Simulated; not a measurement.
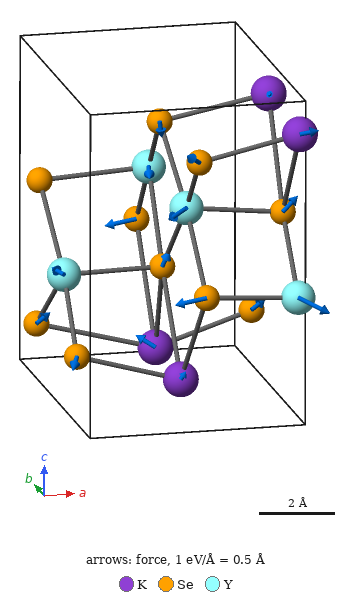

Starting geometry of solid KYSe2 (a generated structure, set up in P1) with the computed forces as blue arrows. A ball-and-stick model of the cell of the calculation, reduced to other axes, seen slightly off an axis. Lengths and directions refer to the drawn axes.

Case: shaken.

Method: DFT, PBEsol, plane waves, PAW. Set-up: plane-wave cutoff 420 eV; k-point mesh 2 × 4 × 2; occupations fermi dirac; smearing width 0.05 eV; no spin polarisation; cell and atoms relaxed; force threshold 0.01 eV/Å; at most 120 steps.

**Is this structure relaxed? If not, where do the atoms go?**

It isn't relaxed: the largest force vector, on a Y atom, is 1.98 eV/Å. The final displacements follow the starting forces only in part (cosine between the two patterns 0.77). Over 5 accepted moves (7 points after the start) the energy falls by 87.2 meV per atom. Largest force component: 1.8 eV/Å at the start, 0.0034 eV/Å at the end. The pressure goes from 2.27 to 0.01 GPa. The line search rejected the trial step at point 4 of the run, counted from 0. At 1 point the geometry stayed and the basis and grid were re-selected for the new cell (energy shift of less than 0.05 meV per atom at most each time). The largest move relative to the cell is that of a K atom, 0.40 Å along [−1 1 1]. By element the largest moves are K 0.40 Å, Y 0.24 Å, Se 0.22 Å. Cell: a 5.981 → 5.954 Å (−0.5 %), b 8.111 → 8.222 Å (+1.4 %), c 9.096 → 9.166 Å (+0.8 %), α 90.3° → 90.0°, β 90.1° → 90.0°. Volume +1.7 %. Among the contacts that change: Se–Y 3.419 → 2.980 Å, K–Se 2.901 → 3.323 Å, Se–Y 2.576 → 2.981 Å, K–Se 3.732 → 3.374 Å. Bond angles that change, for instance: Se–K–Se 164.1° → 179.3°, Se–K–Se 112.2° → 99.8°, Se–Y–Se 99.4° → 87.9°. The space group (tolerance 0.01 Å) goes from P1 (No. 1) to Pmmn (No. 59). Cost: 46 s on 1 × NVIDIA H100 80GB HBM3 with 2 threads of AMD EPYC 7R13 Processor (Zen 3), with other jobs on the host, peak memory 1.1 GiB.
